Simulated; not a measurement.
**CH₆N₂OSn: density, localisation and related maps**

Input file:

```
crystal:
  periodic: [false, false, false]
  atoms:
    - { symbol: "N", position_ang: [-0.0836, 0.6562, 1.6007] }
    - { symbol: C, position_ang: [0.882, 0.261, 0.631] }
    - { symbol: "N", position_ang: [0.7403, -1.1125, 0.2799] }
    - { symbol: Sn, position_ang: [0.3016, 0.1167, -1.3742] }
    - { symbol: O, position_ang: [-1.7392, 0.0179, -1.595] }
    - { symbol: H, position_ang: [-0.0152, 1.7483, 1.7074] }
    - { symbol: H, position_ang: [-1.0594, 0.5618, 1.1894] }
    - { symbol: H, position_ang: [1.9693, 0.5854, 0.844] }
    - { symbol: H, position_ang: [-0.1151, -1.5024, 0.7018] }
    - { symbol: H, position_ang: [1.42977, -1.7832, -0.11556] }
    - { symbol: H, position_ang: [-1.9926, -0.8928, -1.275] }
basis:
  gaussian: { orbitals: def2-SVP }
hamiltonian:
  xc: lda
relax:
  f_tol: 0.02
  max_steps: 50
output:
  orbitals: {}
```

Run with:

```sh
dft run input.yaml --threads 2 --pin off --max-ram 3072MiB --backend cpu --events-out ev --progress --plain --runs-dir out
```

The fields are those of the run's last geometry, not of the input's.

Core potentials replace the inner electrons of Sn.

All numbers below come from RKS LDA/def2-SVP.

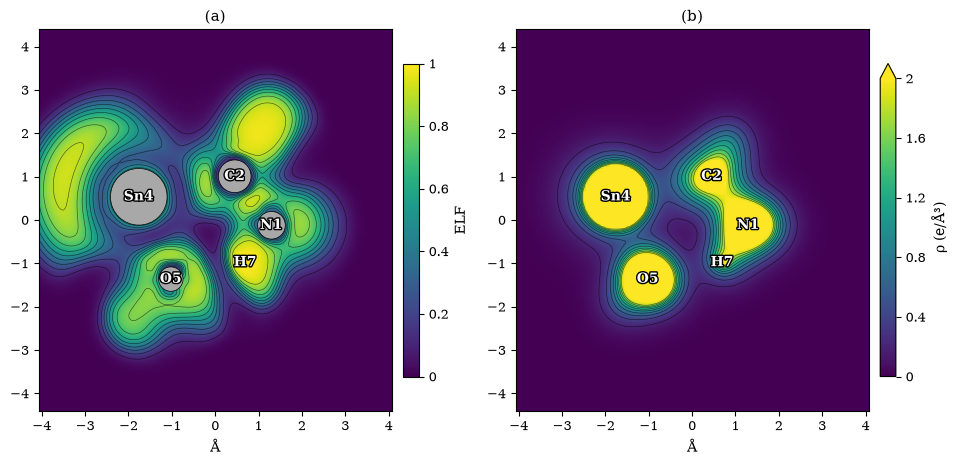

Figure 1. (a) electron localisation function; (b) electron density on the plane of atoms C2, N1 and H7. Grey discs cover the atomic cores in the ELF map.

Question: Read the bonding off the picture.

Answer: The plane passes through N, C, Sn, O and H nuclei. C–N (1.41 Å): ρ is about 2.1 e/Å³ halfway; the ELF peaks at about 0.90 between the atoms, as expected for a covalent bond. Sn–O (2.05 Å): the density is about 0.63 e/Å³ at the midpoint; the ELF peaks at about 0.85 in the valence shell of O, 0.6 Å from its nucleus, and drops to about 0.15 between the two atoms. C–Sn (2.27 Å): the density is about 0.53 e/Å³ at the midpoint; the ELF peaks at about 0.90 in the valence shell of C, 0.7 Å from its nucleus, and drops to about 0.15 between the two atoms. N–H (1.05 Å): ρ is about 2.7 e/Å³ halfway; the ELF climbs to about 1 towards the hydrogen, as it does in any bond to H: a covalent bond by its length. The ELF also peaks beside O5, away from the bonds: lone-pair regions.

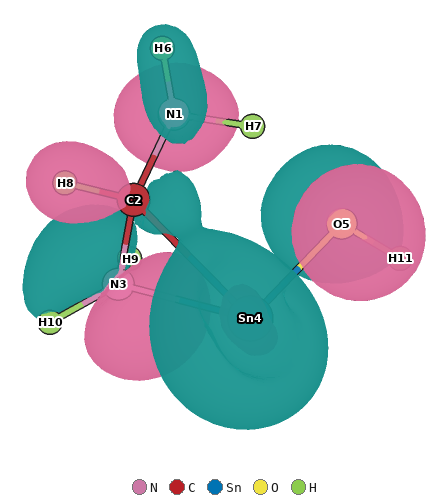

Figure 2. The HOMO−1 at ±0.1 Å⁻³ᐟ² (teal and pink are the two phases), seen at a tilt.

Question: Describe this orbital and give its energy.

Answer: Its weight (Hirshfeld) is mainly on O5 (about 40 %), N3 (about 20 %), Sn4 (about 20 %) and N1 (about 5 %). Its energy is −5.74 eV.

The LDA/def2-SVP relaxation behind this (11 atoms in its input) took 16 s of wall time on 2 threads of Intel Xeon 6975P-C (Granite Rapids), with a peak memory of 0.19 GiB. The host was shared with other jobs. The program was a development build.
